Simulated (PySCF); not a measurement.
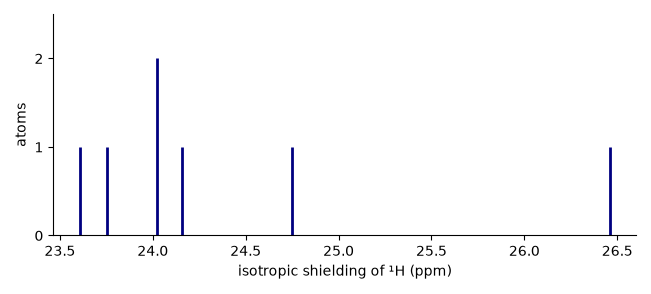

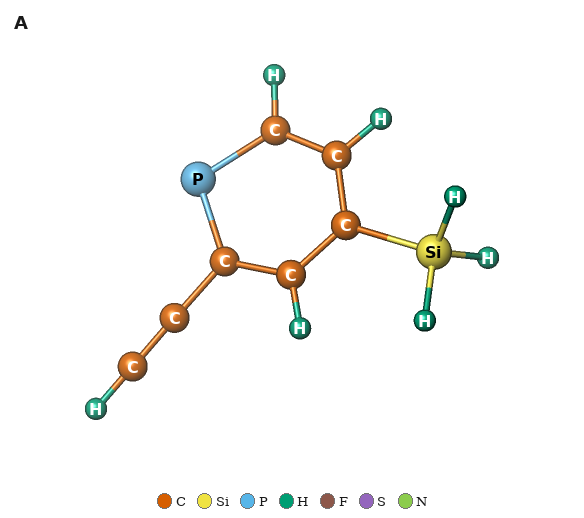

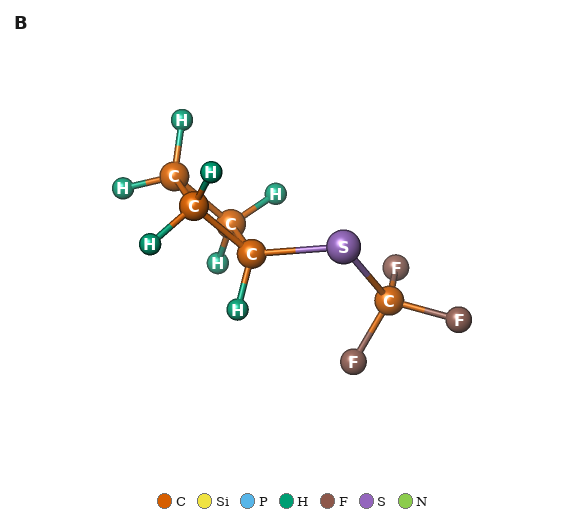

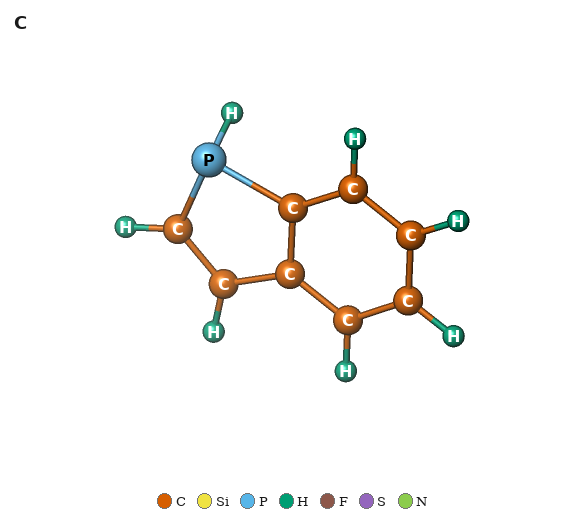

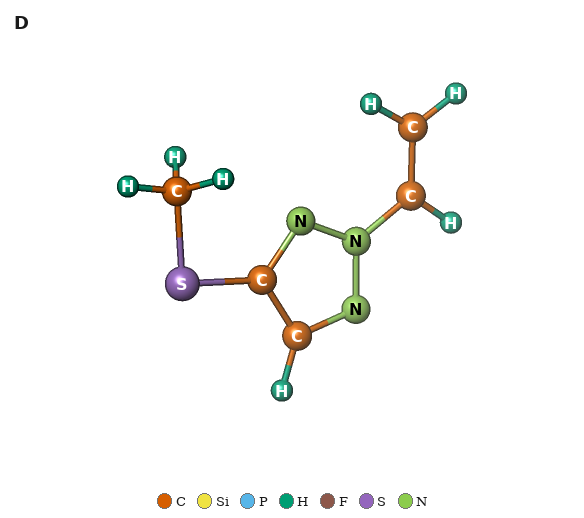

The sticks are computed shieldings of one of the molecules, for one fixed geometry (GFN2-xTB) with near-equal lines merged to their mean. Low shielding means a high chemical shift. Method: GIAO PBE0/pcSseg-1 NMR shielding, non-relativistic, gas phase (PySCF 2.14.0).

Which molecule gives this pattern?

Answer. C, `c1ccc2[pH]ccc2c1`. Its 7 H atoms give lines at 23.61, 23.76, 24.02 (2 atoms), 24.16, 24.75, 26.46 ppm.

The geometry is semi-empirical. Around P, Si such bond lengths and angles can be off by a tenth of an ångström or more and by several degrees, and values that hang on the shape move with them.

Time and hardware: 4 timed runs behind this (PBE0/pcSseg-1 NMR shielding; inputs of 16 atoms) took 26 to 58 s of wall time each, on one thread of various AMD EPYC and Intel Xeon processors. The hosts were shared with other jobs, which can slow a run.
